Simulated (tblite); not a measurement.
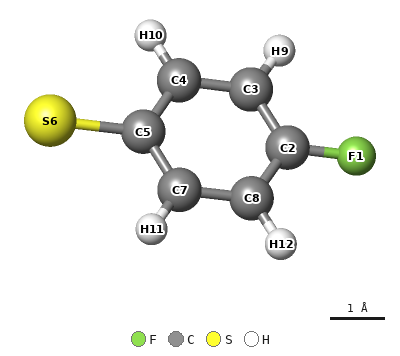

C6H4FS (multiplicity 2), before the relaxation. The picture is a ball-and-stick view, seen from a free direction.

Level of theory: GFN2-xTB geometry optimisation, gas phase in tblite 0.8.0.

```xyz
12

F    -2.7490    0.1123   -0.0928
C    -1.4230    0.0636   -0.0579
C    -0.6764    1.2372   -0.0064
C     0.7068    1.1904    0.0272
C     1.3460   -0.0583    0.0497
S     3.1374   -0.1323    0.0984
C     0.6081   -1.2352    0.0000
C    -0.7796   -1.1750   -0.0375
H    -1.1897    2.1933   -0.0142
H     1.2866    2.0978    0.0704
H     1.1099   -2.2016    0.0075
H    -1.3758   -2.0928   -0.0703
```

Q: Predict the outcome.

A: The atom that moves furthest after the best rigid fit is S6 (0.064 Å). By element the largest moves are S 0.064 Å, C 0.031 Å, H 0.014 Å, F 0.013 Å. Among the contacts that change: C5–S6 1.794 → 1.719 Å, F1–C2 1.327 → 1.344 Å, C7–C8 1.390 → 1.377 Å, C5–C7 1.390 → 1.402 Å. After 13 geometry steps the energy has fallen by 0.084 eV.

The structure at the end:

```xyz
12

F    -2.7363    0.1150   -0.0935
C    -1.3943    0.0586   -0.0484
C    -0.6720    1.2433   -0.0099
C     0.7031    1.1830    0.0360
C     1.3570   -0.0571    0.0420
S     3.0737   -0.1294    0.0977
C     0.6024   -1.2380    0.0031
C    -0.7729   -1.1826   -0.0420
H    -1.1926    2.1881   -0.0158
H     1.2906    2.0872    0.0675
H     1.1127   -2.1884    0.0087
H    -1.3703   -2.0804   -0.0715
```

After the run, drawn alike:

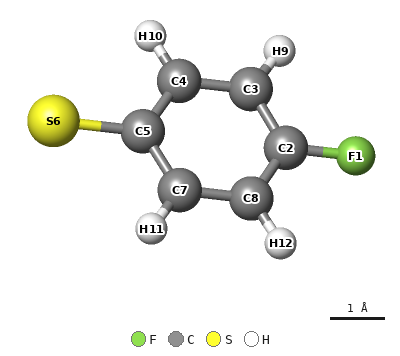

The GFN2-xTB geometry optimisation behind this (12 atoms in its input) took 0.07 s of wall time on one thread of Arm Neoverse V2, with a peak memory of 0.18 GiB. The host was shared with other jobs, which can slow a run.
